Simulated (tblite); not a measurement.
**GFN2-xTB run of B2NH4F (SMILES NBBF)**

What is the energy change on altering one bond length of B2NH4F at GFN2-xTB? Input form: a Python script.

The results are computed with tblite 0.8.0.

19 further runs of the same task are left out: 19 set aside as unsound or not needed.

### Step 1. The structure to begin with

The species is B2NH4F (8 atoms), meant as a singlet with charge 0. As SMILES, `NBBF`. The shape was relaxed beforehand at GFN2-xTB. This is one conformer, not always the lowest.

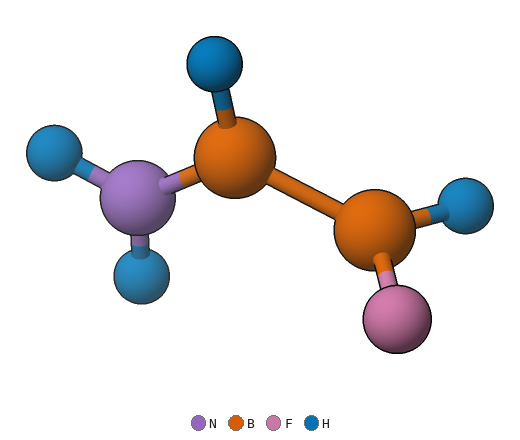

Viewed from a chosen angle; nitrogen purple, boron orange, fluorine pink, hydrogen blue.

### Step 2. The harmonic vibrations at GFN2-xTB

The input, start.xyz:

```xyz
8

N     -0.350054     1.300616     0.100297
B     -0.060202     0.104303    -0.530702
B      0.332358    -1.312164     0.270792
F      1.584504    -1.646095     0.557631
H     -0.603892     2.146183    -0.385087
H     -0.323437     1.432108     1.098271
H     -0.135706     0.123906    -1.709240
H     -0.443571    -2.148857     0.598037
```

The input, calc.py:

```python
import json
import numpy as np
from tblite.interface import Calculator
from tblite.interface import symbols_to_numbers
from ase.data import atomic_masses

symbols = list(map(str, np.loadtxt("start.xyz", skiprows=2, usecols=0, dtype=str, ndmin=1)))
numbers = np.array(symbols_to_numbers(symbols))
positions = np.loadtxt("start.xyz", skiprows=2, usecols=(1, 2, 3), ndmin=2) / 0.5291772

tb = Calculator("GFN2-xTB", numbers, positions, charge=0, uhf=0)
tb.set("verbosity", 0)
tb.set("accuracy", 0.01)
res = tb.singlepoint()
h = 0.005  # bohr
n = positions.size
H, D = np.zeros((n, n)), np.zeros((n, 3))
for a in range(n):
    g, d = [], []
    for sign in (1, -1):
        x = positions.ravel().copy()
        x[a] += sign * h
        tb.update(x.reshape(-1, 3))
        y = tb.singlepoint()
        g.append(y.get('gradient').ravel())
        d.append(y.get('dipole'))
    H[a], D[a] = (g[0] - g[1]) / (2 * h), (d[0] - d[1]) / (2 * h)
mass = np.repeat(atomic_masses[numbers], 3)
H = (H + H.T) / 2 / np.sqrt(np.outer(mass, mass))
# project out translations and rotations
com = positions - atomic_masses[numbers] @ positions / atomic_masses[numbers].sum()
T = [np.tile(v, len(numbers)) for v in np.eye(3)] + [np.cross(com, v).ravel() for v in np.eye(3)]
U, sv, _ = np.linalg.svd((np.array(T) * np.sqrt(mass)).T)
Q = U[:, (sv > 1e-3 * sv.max()).sum():]
w, V = np.linalg.eigh(Q.T @ H @ Q)
freq = np.sign(w) * np.sqrt(np.abs(w)) * 5140.487
inten = (((Q @ V).T / np.sqrt(mass)) @ D) ** 2
inten = inten.sum(axis=1) * 974.88
print(f"E = {res.get('energy'):.8f} Eh, max gradient {np.abs(res.get('gradient')).max():.2e} Eh/bohr")
print("mode   frequency/cm^-1   IR/(km/mol)")
for i, (v, s) in enumerate(zip(freq, inten), 1):
    print(f"{i:4d} {v:14.2f} {s:14.3f}")
zpe = freq[freq > 0].sum() / 2 / 219474.63
print(f"imaginary modes: {(freq < -10).sum()}, zero-point energy {zpe:.6f} Eh = {zpe * 2625.4996:.4f} kJ/mol")
out = {k: np.asarray(res.get(k)).tolist() for k in ("energy", "gradient", "charges", "dipole", "orbital-energies", "orbital-occupations")}
out.update(symbols=symbols, positions=(positions * 0.529177210903).tolist(), frequencies=freq.tolist(), intensities=inten.tolist(), zpe=zpe)
json.dump(out, open("results.json", "w"))
```

On the command line:

```sh
$ python calc.py
```

Standard output:

```text
E = -12.20778971 Eh, max gradient 2.01e-05 Eh/bohr
mode   frequency/cm^-1   IR/(km/mol)
   1          77.26          2.729
   2         219.14          4.867
   3         249.25          2.977
   4         551.48          2.052
   5         653.76        213.108
   6         671.33         45.420
   7         733.91         44.402
   8         837.38         27.190
   9         893.93          7.934
  10        1069.00         56.493
  11        1094.01         56.578
  12        1242.43        254.063
  13        1376.47         39.765
  14        1554.62         48.739
  15        2501.59        196.342
  16        2541.56        158.796
  17        3465.59          0.420
  18        3497.34          0.693
imaginary modes: 0, zero-point energy 0.052922 Eh = 138.9465 kJ/mol
```

Wall time 0.39 s (1 thread of Intel Xeon at 2.70GHz, shared host).

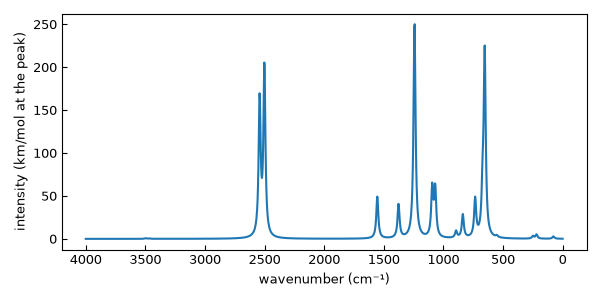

Harmonic infrared spectrum, unscaled, lines broadened by 10 cm⁻¹.

### Step 3. The distorted shape: energy and gradient at GFN2-xTB

The input, calc.py:

```python
import json
import numpy as np
from tblite.interface import Calculator

symbols = ["N", "B", "B", "F", "H", "H", "H", "H"]
numbers = np.array([7, 5, 5, 9, 1, 1, 1, 1])
positions = np.array([  # bohr
    [-0.640141, 2.454159, 0.524450],
    [-0.091969, 0.192195, -0.665605],
    [0.649881, -2.485434, 0.846440],
    [3.016781, -3.119380, 1.385239],
    [-1.120112, 4.049882, -0.396584],
    [-0.591858, 2.706116, 2.409697],
    [-0.256152, 0.232984, -3.226840],
    [-0.816528, -4.067758, 1.461622],
])

calc = Calculator("GFN2-xTB", numbers, positions, charge=0, uhf=0)
calc.set("accuracy", 0.1)
calc.add("spin-polarization", 1.0)
result = calc.singlepoint()

print(f"total energy: {result.get('energy') * 627.5095:.8f} kcal/mol")
eps = np.atleast_2d(result.get("orbital-energies")) * 27.211386
occ = np.atleast_2d(result.get("orbital-occupations"))
filled = occ.sum(axis=0) if eps.shape[0] == 1 else occ[0]
homo = np.nonzero(filled > 0.5)[0].max()
print(f"HOMO {eps[0, homo]:.4f} eV")
if homo + 1 < eps.shape[1]:
    print(f"LUMO {eps[0, homo + 1]:.4f} eV, gap {eps[0, homo + 1] - eps[0, homo]:.4f} eV")
mu = result.get("dipole") * 2.541746
print(f"|mu|: {np.linalg.norm(mu):.4f} D, components " + " ".join(f"{c:.4f}" for c in mu))
q = result.get("charges")
g = result.get("gradient")
print("atom     charge      dE/dx        dE/dy        dE/dz   (Eh/bohr)")
for i, s in enumerate(symbols):
    print(f"{s:<2}{i + 1:<3} {q[i]:9.4f} {g[i, 0]:12.7f} {g[i, 1]:12.7f} {g[i, 2]:12.7f}")
print(f"gradient norm {np.linalg.norm(g):.6f} Eh/bohr")
out = {k: np.asarray(result.get(k)).tolist() for k in ("energy", "gradient", "charges", "dipole", "orbital-energies", "orbital-occupations")}
out.update(symbols=symbols, positions=(positions * 0.529177210903).tolist())
json.dump(out, open("results.json", "w"))
```

On the command line:

```sh
$ python calc.py
```

Standard output:

```text
------------------------------------------------------------
  cycle        total energy    energy error   density error
------------------------------------------------------------
      1     -12.07400578226  -1.2170071E+01   2.8964054E-01
      2     -12.18454107882  -1.1053530E-01   1.7134863E-01
      3     -12.18426880724   2.7227159E-04   5.5963141E-02
      4     -12.19664417016  -1.2375363E-02   1.9805191E-02
      5     -12.19808614765  -1.4419775E-03   1.0340160E-02
      6     -12.19856505896  -4.7891131E-04   5.7936839E-03
      7     -12.19900912684  -4.4406788E-04   8.5745495E-04
      8     -12.19901070802  -1.5811783E-06   2.1522233E-04
      9     -12.19901111052  -4.0250339E-07   4.8898064E-05
     10     -12.19901110873   1.7862654E-09   3.6909742E-05
     11     -12.19901111740  -8.6673513E-09   1.0866601E-05
     12     -12.19901111826  -8.5740837E-10   3.0584340E-06
     13     -12.19901111832  -6.4257932E-11   6.7045349E-07
------------------------------------------------------------

 total:                                   0.004 sec
total energy: -7654.99536735 kcal/mol
HOMO -10.1470 eV
LUMO -6.3621 eV, gap 3.7849 eV
|mu|: 2.9870 D, components -1.3819 2.5044 0.8605
atom     charge      dE/dx        dE/dy        dE/dz   (Eh/bohr)
N 1     -0.2983   -0.0003258    0.0024066    0.0049466
B 2      0.1764    0.0028086   -0.0028548    0.0357200
B 3      0.3032   -0.0004054    0.0004887    0.0031663
F 4     -0.2715    0.0008467   -0.0006525   -0.0000757
H 5      0.1644    0.0000026   -0.0000328   -0.0000162
H 6      0.1584   -0.0002301    0.0007069   -0.0000882
H 7     -0.1318   -0.0026702    0.0004280   -0.0433286
H 8     -0.1008   -0.0000264   -0.0004901   -0.0003241
gradient norm 0.056741 Eh/bohr
```

Wall time 0.17 s (1 thread of Intel Xeon at 2.70GHz, shared host).

### Step 4. Summary of results

At GFN2-xTB:

| quantity | value |
| --- | --- |
| first shape: total energy | -12.20779 Eh |
| first shape: dipole moment | 2.86 D |
| first shape: HOMO energy | -10.05 eV |
| first shape: LUMO energy | -6.24 eV |
| first shape: HOMO–LUMO gap | 3.81 eV |
| first shape: largest force on an atom | 0.001 eV/Å |
| first shape: lowest harmonic wavenumber | 77 cm⁻¹ |
| first shape: highest harmonic wavenumber | 3497 cm⁻¹ |
| first shape: zero-point energy | 138.9 kJ/mol |
| distorted shape: total energy | -12.19901 Eh |
| distorted shape: dipole moment | 2.99 D |
| distorted shape: HOMO energy | -10.15 eV |
| distorted shape: LUMO energy | -6.36 eV |
| distorted shape: HOMO–LUMO gap | 3.78 eV |
| distorted shape: largest force on an atom | 2.232 eV/Å |
| energy change with the B2–H7 bond stretched from 1.181 to 1.358 Å | 0.239 eV |

**Reading.** With the B2–H7 bond stretched from 1.181 to 1.358 Å the energy rises by 0.24 eV (23.0 kJ/mol). All 18 modes (first shape) are real, so the shape is a minimum at this level. Mulliken charges (distorted shape) run from -0.30 on N1 to +0.30 on B3.
